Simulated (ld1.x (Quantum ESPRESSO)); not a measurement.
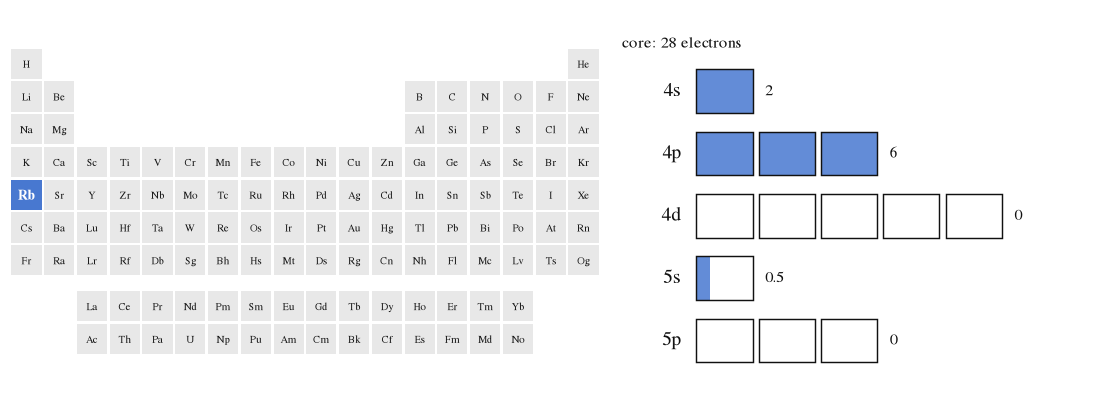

**Figure 1.** Left, the place of rubidium in the periodic table; right, the valence shells of the reference configuration: a box for each of the 2l + 1 orbitals, shaded by the share of the shell that is filled, with the electron count at the right.

# Run report: Rb, pseudopotential generation (part 1 of 2)

Rubidium (Rb, Z = 37), core [Ar] 3d10, reference valence 4s2 4p6 4d0 5s0.5 5p0 (an ion of charge +0.5), valence charge 9. Computed at this level: ultrasoft potential, LDA (PZ), scalar-relativistic, made with ld1.x (Quantum ESPRESSO) 7.5.

## Input
```
 &input
   title='Rb', zed=37., rel=1, dft='PZ', iswitch=3,
   config='[Kr] 4d0 4f-2 5s0.5 5p0',
   nld=4, rlderiv=5.05, eminld=-5.0, emaxld=5.0, deld=0.02
 /
 &inputp
   pseudotype=3, tm=.true., lloc=3,
   nlcc=.false.,
   which_augfun='PSQ', rmatch_augfun_nc=.true.,
   file_pseudopw='Rb.UPF', file_wfcaegen='ae.wfc', file_wfcncgen='nc.wfc', file_beta='beta', file_chi='chi', file_wfcusgen='us.wfc'
 /
7
4S  1  0   2.00   0.00  2.05  2.20  0.0
5S  2  0   0.50   0.00  2.05  2.20  0.0
4P  2  1   6.00   0.00  2.30  2.75  0.0
5P  3  1   0.00   0.00  2.30  2.75  0.0
4D  3  2   0.00   0.00  3.45  4.60  0.0
4D  3  2   0.00   3.90  3.45  4.60  0.0
4F  4  3  -2.00   0.05  4.65  4.65  0.0
 &test
   configts(1)='4s2 4p6 4d0 5s0.5 5p0'
 /
```

## Input of the test run
```
 &input
   title='Rb', zed=37., rel=1, dft='PZ', iswitch=2,
   config='[Kr] 4d0 4f-2 5s0.5 5p0'
 /
 &test
   file_pseudo='Rb.UPF', nconf=10,
   configts(1)='4s2 4p6 4d0 5s0.5 5p0',
   configts(2)='4s2 4p6 4d0 5s1 5p0',
   configts(3)='4s2 4p6 4d0 5s0 5p0',
   configts(4)='4s2 4p6 4d0 5s0 5p1',
   configts(5)='4s2 4p6 4d1 5s0 5p0',
   configts(6)='4s2 4p6 4d0.5 5s0.5 5p0',
   configts(7)='4s2 4p5 4d0 5s1 5p0',
   configts(8)='4s1 4p6 4d0 5s1 5p0',
   configts(9)='4s2 4p6 4d0 5s0.5 5p0', lsdts(9)=1,
   configts(10)='4s2 4p6 4d0 5s1 5p0', lsdts(10)=1
 /
```

Hardware: 1 CPU thread, shared host.

Launched with:
```bash
ld1.x < Rb.in > Rb.out
```

## Output
```
     Program LD1 v.7.5
     --------------------------- All-electron run ----------------------------

     Rb
     scalar relativistic calculation

     atomic number is 37.00
     dft =PZ   lsd =0 sic =0 latt =0  beta=0.20 tr2=1.0E-14
     Exchange-correlation= PZ
                           (   1   1   0   0   0   0   0)
     mesh =1219 r(mesh) = 100.89517 a.u. xmin = -7.00 dx = 0.01250
     1 Ry =  13.60569312 eV, c = 137.03599908

     n l     nl                  e(Ry)          e(Ha)          e(eV)
     1 0     1S 1( 2.00)     -1103.4238      -551.7119    -15012.8455
     2 0     2S 1( 2.00)      -147.6018       -73.8009     -2008.2242
     2 1     2P 1( 6.00)      -130.9888       -65.4944     -1782.1932
     3 0     3S 1( 2.00)       -22.0302       -11.0151      -299.7359
     3 1     3P 1( 6.00)       -16.7030        -8.3515      -227.2560
     4 0     4S 1( 2.00)        -2.5496        -1.2748       -34.6885
     4 1     4P 1( 6.00)        -1.3769        -0.6884       -18.7332
     3 2     3D 1(10.00)        -7.8607        -3.9303      -106.9496
     4 2     4D 1( 0.00)        -0.1303        -0.0652        -1.7733
     5 0     5S 1( 0.50)        -0.3154        -0.1577        -4.2916
     5 1     5P 1( 0.00)        -0.1706        -0.0853        -2.3212

     final scf error:  2.9E-15 reached in  26 iterations

     Etot =   -5955.166259 Ry,   -2977.583130 Ha,  -81024.164621 eV

     Ekin =    6097.098509 Ry,    3048.549255 Ha,   82955.251257 eV
     Encl =  -14352.119308 Ry,   -7176.059654 Ha, -195270.530975 eV
     Eh   =    2493.866221 Ry,    1246.933110 Ha,   33930.778491 eV
     Exc  =    -194.011681 Ry,     -97.005841 Ha,   -2639.663394 eV

     normalization and overlap integrals

     s(1S/1S) =  1.000000  <r> =   0.0403  <r2> =    0.0022  r(max) =   0.0264
     s(2S/2S) =  1.000000  <r> =   0.1781  <r2> =    0.0374  r(max) =   0.1498
     s(2P/2P) =  1.000000  <r> =   0.1552  <r2> =    0.0295  r(max) =   0.1196
     s(3S/3S) =  1.000000  <r> =   0.5116  <r2> =    0.3008  r(max) =   0.4500
     s(3P/3P) =  1.000000  <r> =   0.5195  <r2> =    0.3156  r(max) =   0.4444
     s(4S/4S) =  1.000000  <r> =   1.4522  <r2> =    2.4088  r(max) =   1.2543
     s(4P/4P) =  1.000000  <r> =   1.7230  <r2> =    3.4514  r(max) =   1.4213
     s(3D/3D) =  1.000000  <r> =   0.5257  <r2> =    0.3388  r(max) =   0.3922
     s(4D/4D) =  1.000000  <r> =   4.9060  <r2> =   30.5028  r(max) =   3.2841
     s(5S/5S) =  1.000000  <r> =   4.6918  <r2> =   25.0751  r(max) =   3.9613
     s(5P/5P) =  1.000000  <r> =   6.3195  <r2> =   45.4639  r(max) =   5.4145

     ------------------------ End of All-electron run ------------------------

     --------------------- Generating US pseudopotential ---------------------

      Generating local pot.: lloc=3, matching radius rcloc =   4.6500
      Wfc-us  4S rcutus= 2.201  Estimated cut-off energy=    11.00 Ry
      Wfc-us  5S rcutus= 2.201  Estimated cut-off energy=    21.89 Ry
      Wfc-us  4P rcutus= 2.757  Estimated cut-off energy=    11.08 Ry
      Wfc-us  5P rcutus= 2.757  Estimated cut-off energy=    20.64 Ry
      Wfc-us  4D rcutus= 4.545  Estimated cut-off energy=     5.44 Ry
      Wfc-us  4D rcutus= 4.545  Estimated cut-off energy=     6.55 Ry

     Q pseudized with Bessel functions
     Expected ecutrho=      86.7639 due to l1=  0   l2=  2

     ------------------- End of pseudopotential generation -------------------

     --------------------------- All-electron run ----------------------------

     Rb
     scalar relativistic calculation

     atomic number is 37.00
     dft =PZ   lsd =0 sic =0 latt =0  beta=0.20 tr2=1.0E-14
     Exchange-correlation= PZ
                           (   1   1   0   0   0   0   0)
     mesh =1219 r(mesh) = 100.89517 a.u. xmin = -7.00 dx = 0.01250
     1 Ry =  13.60569312 eV, c = 137.03599908

     n l     nl                  e(Ry)          e(Ha)          e(eV)
     1 0     1S 1( 2.00)     -1103.4238      -551.7119    -15012.8455
     2 0     2S 1( 2.00)      -147.6018       -73.8009     -2008.2242
     2 1     2P 1( 6.00)      -130.9888       -65.4944     -1782.1932
     3 0     3S 1( 2.00)       -22.0302       -11.0151      -299.7359
     3 1     3P 1( 6.00)       -16.7030        -8.3515      -227.2560
     4 0     4S 1( 2.00)        -2.5496        -1.2748       -34.6885
     4 1     4P 1( 6.00)        -1.3769        -0.6884       -18.7332
     3 2     3D 1(10.00)        -7.8607        -3.9303      -106.9496
     4 2     4D 1( 0.00)        -0.1303        -0.0652        -1.7733
     5 0     5S 1( 0.50)        -0.3154        -0.1577        -4.2916
     5 1     5P 1( 0.00)        -0.1706        -0.0853        -2.3212

     final scf error:  2.9E-15 reached in  26 iterations

     Etot =   -5955.166259 Ry,   -2977.583130 Ha,  -81024.164621 eV

     Ekin =    6097.098509 Ry,    3048.549255 Ha,   82955.251257 eV
     Encl =  -14352.119308 Ry,   -7176.059654 Ha, -195270.530975 eV
     Eh   =    2493.866221 Ry,    1246.933110 Ha,   33930.778491 eV
     Exc  =    -194.011681 Ry,     -97.005841 Ha,   -2639.663394 eV

     normalization and overlap integrals

     s(1S/1S) =  1.000000  <r> =   0.0403  <r2> =    0.0022  r(max) =   0.0264
     s(2S/2S) =  1.000000  <r> =   0.1781  <r2> =    0.0374  r(max) =   0.1498
     s(2P/2P) =  1.000000  <r> =   0.1552  <r2> =    0.0295  r(max) =   0.1196
     s(3S/3S) =  1.000000  <r> =   0.5116  <r2> =    0.3008  r(max) =   0.4500
     s(3P/3P) =  1.000000  <r> =   0.5195  <r2> =    0.3156  r(max) =   0.4444
     s(4S/4S) =  1.000000  <r> =   1.4522  <r2> =    2.4088  r(max) =   1.2543
     s(4P/4P) =  1.000000  <r> =   1.7230  <r2> =    3.4514  r(max) =   1.4213
     s(3D/3D) =  1.000000  <r> =   0.5257  <r2> =    0.3388  r(max) =   0.3922
     s(4D/4D) =  1.000000  <r> =   4.9060  <r2> =   30.5028  r(max) =   3.2841
     s(5S/5S) =  1.000000  <r> =   4.6918  <r2> =   25.0751  r(max) =   3.9613
     s(5P/5P) =  1.000000  <r> =   6.3195  <r2> =   45.4639  r(max) =   5.4145

     ------------------------ End of All-electron run ------------------------

     Computing logarithmic derivative in   5.05487
     Computing logarithmic derivative in   5.05487
     Computing the partial wave expansion
     R is outside the sphere for l=    0 j= 0.00
     R is outside the sphere for l=    0 j= 0.00
     R is outside the sphere for l=    1 j= 0.00
     R is outside the sphere for l=    1 j= 0.00
     R is outside the sphere for l=    2 j= 0.00
     R is outside the sphere for l=    2 j= 0.00
       no projector for channel:   3

     ---------------------- Testing the pseudopotential ----------------------

     Rb
     scalar relativistic calculation

     atomic number is 37.00   valence charge is  9.00
     dft =PZ   lsd =0 sic =0 latt =0  beta=0.20 tr2=1.0E-14
     mesh =1219 r(mesh) = 100.89517 xmin = -7.00 dx = 0.01250

     n l     nl             e AE (Ry)        e PS (Ry)    De AE-PS (Ry)
     1 0     4S   1( 2.00)       -2.54956       -2.54956        0.00000
     2 1     4P   1( 6.00)       -1.37686       -1.37687        0.00000
     3 2     4D   1( 0.00)       -0.13033       -0.13033        0.00000
     2 0     5S   1( 0.50)       -0.31542       -0.31542        0.00000
     3 1     5P   1( 0.00)       -0.17061       -0.17061        0.00000

     eps = 2.7E-15  iter =  4

     Etot =   -5955.166259 Ry,   -2977.583130 Ha,  -81024.164621 eV
     Etotps =   -48.449556 Ry,     -24.224778 Ha,    -659.189794 eV

     Ekin =      11.787117 Ry,       5.893559 Ha,     160.371901 eV
     Encl =     -80.967646 Ry,     -40.483823 Ha,   -1101.620942 eV
     Ehrt =      37.088329 Ry,      18.544164 Ha,     504.612416 eV
     Ecxc =      -7.012538 Ry,      -3.506269 Ha,     -95.410445 eV
     Epseu=      -9.344818 Ry,      -4.672409 Ha,    -127.142724 eV

     ---------------------- End of pseudopotential test ----------------------
```

## Output of the test run (extracts)
```
     ---------------------- Testing the pseudopotential ----------------------

     Rb
     scalar relativistic calculation

     atomic number is 37.00   valence charge is  9.00
     dft =PZ   lsd =0 sic =0 latt =0  beta=0.20 tr2=1.0E-14
     mesh =1219 r(mesh) = 100.89517 xmin = -7.00 dx = 0.01250

     n l     nl             e AE (Ry)        e PS (Ry)    De AE-PS (Ry)
     1 0     4S   1( 2.00)       -2.54956       -2.54956        0.00000
     2 1     4P   1( 6.00)       -1.37686       -1.37687        0.00000
     3 2     4D   1( 0.00)       -0.13033       -0.13033        0.00000
     2 0     5S   1( 0.50)       -0.31542       -0.31542        0.00000
     3 1     5P   1( 0.00)       -0.17061       -0.17061        0.00000

     eps = 2.7E-15  iter =  4

     Etot =   -5955.166259 Ry,   -2977.583130 Ha,  -81024.164621 eV
     Etotps =   -48.449556 Ry,     -24.224778 Ha,    -659.189794 eV

     Ekin =      11.787117 Ry,       5.893559 Ha,     160.371901 eV
     Encl =     -80.967646 Ry,     -40.483823 Ha,   -1101.620942 eV
     Ehrt =      37.088329 Ry,      18.544164 Ha,     504.612416 eV
     Ecxc =      -7.012538 Ry,      -3.506269 Ha,     -95.410445 eV
     Epseu=      -9.344818 Ry,      -4.672409 Ha,    -127.142724 eV

     ---------------------- End of pseudopotential test ----------------------

     ---------------------- Testing the pseudopotential ----------------------

     Rb
     scalar relativistic calculation

     atomic number is 37.00   valence charge is  9.00
     dft =PZ   lsd =0 sic =0 latt =0  beta=0.20 tr2=1.0E-14
     mesh =1219 r(mesh) = 100.89517 xmin = -7.00 dx = 0.01250

     n l     nl             e AE (Ry)        e PS (Ry)    De AE-PS (Ry)
     1 0     4S   1( 2.00)       -2.34944       -2.34895       -0.00049
     2 1     4P   1( 6.00)       -1.17825       -1.17799       -0.00026
     3 2     4D   1( 0.00)       -0.00189       -0.00119       -0.00071
     2 0     5S   1( 1.00)       -0.17385       -0.17378       -0.00008
     3 1     5P   1( 0.00)       -0.05767       -0.05767       -0.00000

     eps = 4.9E-15  iter = 11

     Etot =   -5955.288193 Ry,   -2977.644097 Ha,  -81025.823618 eV
     Etotps =   -48.571480 Ry,     -24.285740 Ha,    -660.848654 eV
     dEtot_ae =      -0.121934 Ry
     dEtot_ps =      -0.121924 Ry,   Delta E=      -0.000010 Ry

     Ekin =      11.905767 Ry,       5.952884 Ha,     161.986215 eV
     Encl =     -82.780561 Ry,     -41.390280 Ha,   -1126.286906 eV
     Ehrt =      38.821100 Ry,      19.410550 Ha,     528.187976 eV
     Ecxc =      -7.120833 Ry,      -3.560416 Ha,     -96.883863 eV
     Epseu=      -9.396954 Ry,      -4.698477 Ha,    -127.852076 eV

     ---------------------- End of pseudopotential test ----------------------

     ---------------------- Testing the pseudopotential ----------------------

     Rb
     scalar relativistic calculation

     atomic number is 37.00   valence charge is  9.00
     dft =PZ   lsd =0 sic =0 latt =0  beta=0.20 tr2=1.0E-14
     mesh =1219 r(mesh) = 100.89517 xmin = -7.00 dx = 0.01250

     n l     nl             e AE (Ry)        e PS (Ry)    De AE-PS (Ry)
     1 0     4S   1( 2.00)       -2.77710       -2.77751        0.00042
     2 1     4P   1( 6.00)       -1.60172       -1.60185        0.00013
     3 2     4D   1( 0.00)       -0.27829       -0.27399       -0.00429
     2 0     5S   1( 0.00)       -0.44245       -0.44238       -0.00008
     3 1     5P   1( 0.00)       -0.25726       -0.25721       -0.00006

     eps = 6.2E-18  iter =  7

     Etot =   -5954.973836 Ry,   -2977.486918 Ha,  -81021.546568 eV
     Etotps =   -48.257126 Ry,     -24.128563 Ha,    -656.571647 eV
     dEtot_ae =       0.192423 Ry
     dEtot_ps =       0.192430 Ry,   Delta E=      -0.000007 Ry

     Ekin =      11.603013 Ry,       5.801506 Ha,     157.867030 eV
     Encl =     -78.901058 Ry,     -39.450529 Ha,   -1073.503585 eV
     Ehrt =      35.215540 Ry,      17.607770 Ha,     479.131834 eV
     Ecxc =      -6.904960 Ry,      -3.452480 Ha,     -93.946771 eV
     Epseu=      -9.269660 Ry,      -4.634830 Ha,    -126.120155 eV

     ---------------------- End of pseudopotential test ----------------------

     ---------------------- Testing the pseudopotential ----------------------

     Rb
     scalar relativistic calculation

     atomic number is 37.00   valence charge is  9.00
     dft =PZ   lsd =0 sic =0 latt =0  beta=0.20 tr2=1.0E-14
     mesh =1219 r(mesh) = 100.89517 xmin = -7.00 dx = 0.01250

     n l     nl             e AE (Ry)        e PS (Ry)    De AE-PS (Ry)
     1 0     4S   1( 2.00)       -2.45732       -2.45916        0.00183
     2 1     4P   1( 6.00)       -1.28372       -1.28456        0.00084
     3 2     4D   1( 0.00)       -0.05017       -0.05004       -0.00013
     2 0     5S   1( 0.00)       -0.22397       -0.22407        0.00010
     3 1     5P   1( 1.00)       -0.10072       -0.10071       -0.00001

     eps = 1.1E-15  iter =  7

     Etot =   -5955.169095 Ry,   -2977.584547 Ha,  -81024.203200 eV
     Etotps =   -48.452370 Ry,     -24.226185 Ha,    -659.228084 eV
     dEtot_ae =      -0.002835 Ry
     dEtot_ps =      -0.002814 Ry,   Delta E=      -0.000021 Ry

     Ekin =      11.983276 Ry,       5.991638 Ha,     163.040773 eV
     Encl =     -81.775119 Ry,     -40.887560 Ha,   -1112.607178 eV
     Ehrt =      37.894659 Ry,      18.947329 Ha,     515.583099 eV
     Ecxc =      -7.051793 Ry,      -3.525896 Ha,     -95.944527 eV
     Epseu=      -9.503393 Ry,      -4.751697 Ha,    -129.300252 eV

     ---------------------- End of pseudopotential test ----------------------

     ---------------------- Testing the pseudopotential ----------------------

     Rb
     scalar relativistic calculation

     atomic number is 37.00   valence charge is  9.00
     dft =PZ   lsd =0 sic =0 latt =0  beta=0.20 tr2=1.0E-14
     mesh =1219 r(mesh) = 100.89517 xmin = -7.00 dx = 0.01250

     n l     nl             e AE (Ry)        e PS (Ry)    De AE-PS (Ry)
     1 0     4S   1( 2.00)       -2.43143       -2.43116       -0.00027
     2 1     4P   1( 6.00)       -1.25965       -1.25890       -0.00076
     3 2     4D   1( 1.00)       -0.04648       -0.04618       -0.00030
     2 0     5S   1( 0.00)       -0.21659       -0.21623       -0.00036
     3 1     5P   1( 0.00)       -0.09724       -0.09711       -0.00012

     eps = 4.2E-15  iter = 15

     Etot =   -5955.117948 Ry,   -2977.558974 Ha,  -81023.507314 eV
     Etotps =   -48.400983 Ry,     -24.200491 Ha,    -658.528917 eV
     dEtot_ae =       0.048311 Ry
     dEtot_ps =       0.048574 Ry,   Delta E=      -0.000262 Ry

     Ekin =      11.680479 Ry,       5.840239 Ha,     158.921008 eV
     Encl =     -82.055281 Ry,     -41.027641 Ha,   -1116.418979 eV
     Ehrt =      38.117627 Ry,      19.058814 Ha,     518.616742 eV
     Ecxc =      -7.083893 Ry,      -3.541946 Ha,     -96.381268 eV
     Epseu=      -9.059915 Ry,      -4.529957 Ha,    -123.266421 eV

     ---------------------- End of pseudopotential test ----------------------

     ---------------------- Testing the pseudopotential ----------------------

     Rb
     scalar relativistic calculation

     atomic number is 37.00   valence charge is  9.00
     dft =PZ   lsd =0 sic =0 latt =0  beta=0.20 tr2=1.0E-14
     mesh =1219 r(mesh) = 100.89517 xmin = -7.00 dx = 0.01250

     n l     nl             e AE (Ry)        e PS (Ry)    De AE-PS (Ry)
     1 0     4S   1( 2.00)       -2.40097       -2.40027       -0.00070
     2 1     4P   1( 6.00)       -1.22929       -1.22854       -0.00076
     3 2     4D   1( 0.50)       -0.03177       -0.03144       -0.00034
     2 0     5S   1( 0.50)       -0.20227       -0.20213       -0.00014
     3 1     5P   1( 0.00)       -0.08383       -0.08384        0.00001

     eps = 4.0E-15  iter = 16

     Etot =   -5955.203163 Ry,   -2977.601581 Ha,  -81024.666716 eV
     Etotps =   -48.486251 Ry,     -24.243126 Ha,    -659.689057 eV
     dEtot_ae =      -0.036903 Ry
     dEtot_ps =      -0.036695 Ry,   Delta E=      -0.000208 Ry

     Ekin =      11.797359 Ry,       5.898679 Ha,     160.511240 eV
     Encl =     -82.324090 Ry,     -41.162045 Ha,   -1120.076307 eV
     Ehrt =      38.378202 Ry,      19.189101 Ha,     522.162039 eV
     Ecxc =      -7.091094 Ry,      -3.545547 Ha,     -96.479249 eV
     Epseu=      -9.246628 Ry,      -4.623314 Ha,    -125.806781 eV

     ---------------------- End of pseudopotential test ----------------------

     ---------------------- Testing the pseudopotential ----------------------

     Rb
     scalar relativistic calculation

     atomic number is 37.00   valence charge is  9.00
     dft =PZ   lsd =0 sic =0 latt =0  beta=0.20 tr2=1.0E-14
     mesh =1219 r(mesh) = 100.89517 xmin = -7.00 dx = 0.01250

     n l     nl             e AE (Ry)        e PS (Ry)    De AE-PS (Ry)
     1 0     4S   1( 2.00)       -3.17987       -3.17671       -0.00316
     2 1     4P   1( 5.00)       -1.96503       -1.96067       -0.00436
     3 2     4D   1( 0.00)       -0.49552       -0.49552        0.00000
     2 0     5S   1( 1.00)       -0.60974       -0.60714       -0.00260
     3 1     5P   1( 0.00)       -0.39834       -0.39304       -0.00530  !

     eps = 5.8E-05  iter =201

     Etot =   -5953.727235 Ry,   -2976.863618 Ha,  -81004.585703 eV
     Etotps =   -46.960634 Ry,     -23.480317 Ha,    -638.931971 eV
     dEtot_ae =       1.439024 Ry
     dEtot_ps =       1.488922 Ry,   Delta E=      -0.049899 Ry

     Ekin =      12.833257 Ry,       6.416629 Ha,     174.605362 eV
     Encl =     -75.289548 Ry,     -37.644774 Ha,   -1024.366484 eV
     Ehrt =      32.147722 Ry,      16.073861 Ha,     437.392043 eV
     Ecxc =      -6.348032 Ry,      -3.174016 Ha,     -86.369378 eV
     Epseu=     -10.304033 Ry,      -5.152017 Ha,    -140.193514 eV

     ---------------------- End of pseudopotential test ----------------------
```

(Continued in part 2.) Outcome of the run: generated, but the overlap operator is not positive, so unusable.

Time and hardware: the calculation behind this took 3.8 s on one thread (processor not recorded).
